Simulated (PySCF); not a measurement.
# C₂H₁₀N₂O₂Ti: what the fields show

```yaml
atoms:
  - { symbol: Ti, position_ang: [0.4995, 0.2703, 0.1523] }
  - { symbol: N, position_ang: [0.2315, 0.5073, 1.9987] }
  - { symbol: H, position_ang: [0.9701, 0.5027, 2.6958] }
  - { symbol: H, position_ang: [-0.6414, 0.8190, 2.4163] }
  - { symbol: N, position_ang: [2.3193, 0.5568, -0.2064] }
  - { symbol: H, position_ang: [2.9803, -0.1923, -0.3949] }
  - { symbol: H, position_ang: [2.7438, 1.4543, -0.4247] }
  - { symbol: O, position_ang: [-0.5708, 1.3961, -0.7138] }
  - { symbol: C, position_ang: [-1.5434, 1.7930, -1.6083] }
  - { symbol: H, position_ang: [-1.1128, 2.4272, -2.4046] }
  - { symbol: H, position_ang: [-2.3280, 2.3842, -1.1010] }
  - { symbol: H, position_ang: [-2.0324, 0.9278, -2.0932] }
  - { symbol: O, position_ang: [0.1497, -1.4395, -0.2195] }
  - { symbol: C, position_ang: [-0.3231, -2.6009, 0.3679] }
  - { symbol: H, position_ang: [0.3880, -3.4333, 0.2158] }
  - { symbol: H, position_ang: [-1.2885, -2.9052, -0.0764] }
  - { symbol: H, position_ang: [-0.4702, -2.4679, 1.4561] }
```

Geometry: PBE0-D3(BJ)/def2-SVP.

Method: PBE0/def2-SVPD, SCF density, gas phase in PySCF.

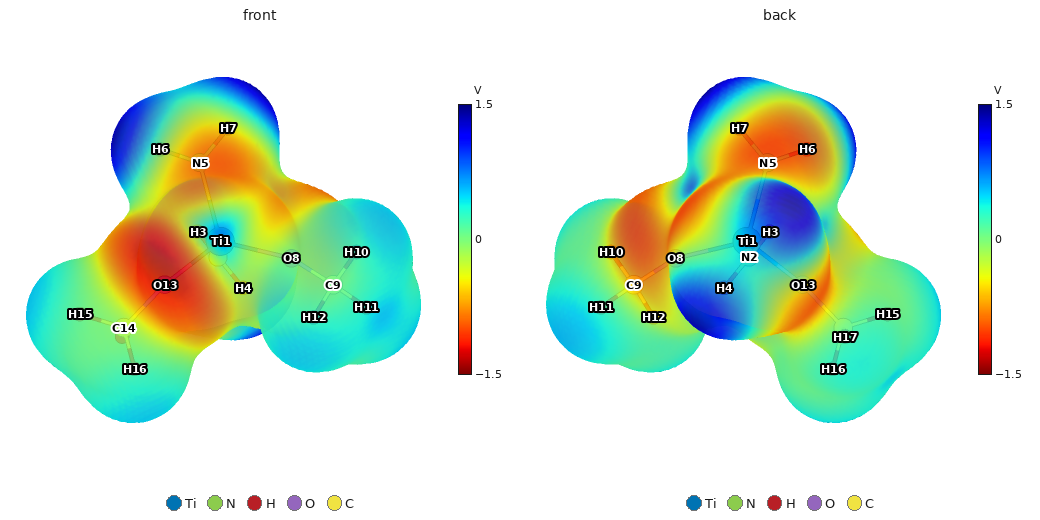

Figure 1. The electrostatic potential painted on the density surface at 0.002 e/bohr³, seen from the front and from behind; red is negative and blue positive.

Question: Which sites attract a positive test charge, and which a negative one?

Answer: A positive charge is drawn to the negative regions and a negative charge to the positive ones. The most negative region (about −1.3 V) lies over O13, the most positive (about +1.3 V) over H4, H6 and H7. O13 is a likely acceptor of a hydrogen bond.

Question: What dipole moment does the calculation give?

Answer: Its dipole moment is 0.38 D.

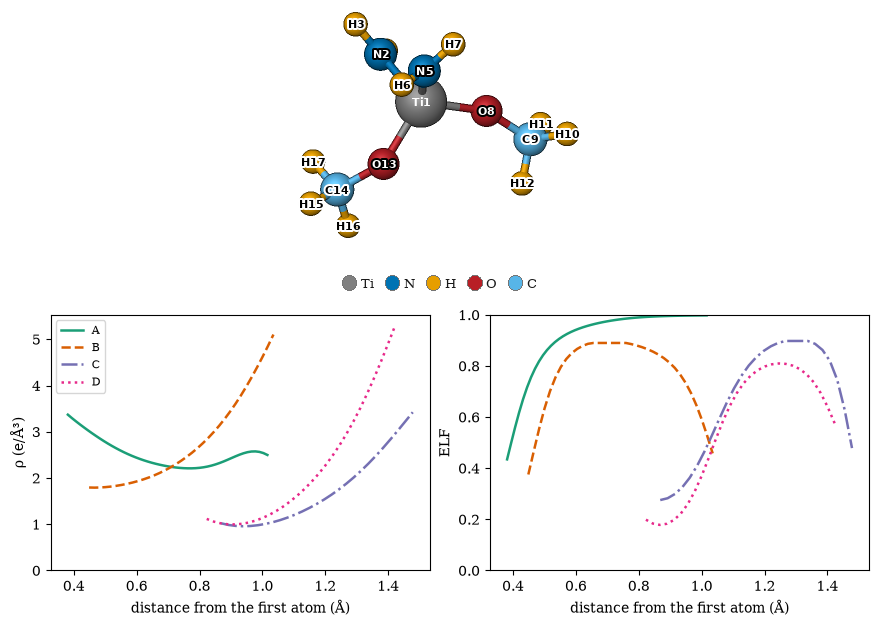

Figure 2. Total electron density and ELF along straight lines between neighbouring atoms. The curves leave out the atomic cores. The structure is drawn too.

Question: Which curve belongs to which contact (C–O, N–H, Ti–N and Ti–O)? The first atom named is at distance zero.

Answer: Curve A: N–H (1.02 Å): ρ at the midpoint is about 2.7 e/Å³; the ELF climbs to about 1 towards the hydrogen, as it does in any bond to H; an ordinary covalent bond to hydrogen. Curve B: C–O (1.38 Å): ρ at the midpoint is about 2.2 e/Å³, with its minimum of 1.8 e/Å³ about 0.5 Å from C; the ELF peaks at about 0.90 between the atoms; a polar covalent bond. Curve C: Ti–N (1.88 Å): ρ is about 0.96 e/Å³ halfway; the ELF peaks at about 0.90 in the valence shell of N, 0.6 Å from its nucleus, and is about 0.35 at the midpoint. Curve D: Ti–O (1.78 Å): ρ at the midpoint is about 1 e/Å³; the ELF peaks at about 0.80 in the valence shell of O, 0.5 Å from its nucleus, and drops to about 0.20 between the two atoms.

The TDDFT PBE0/def2-SVPD run behind this (17 atoms in its input) took 3.1 min of wall time on one thread of Intel Xeon at 2.5 GHz, with a peak memory of 1 GiB. The host was shared, so the time is rough.
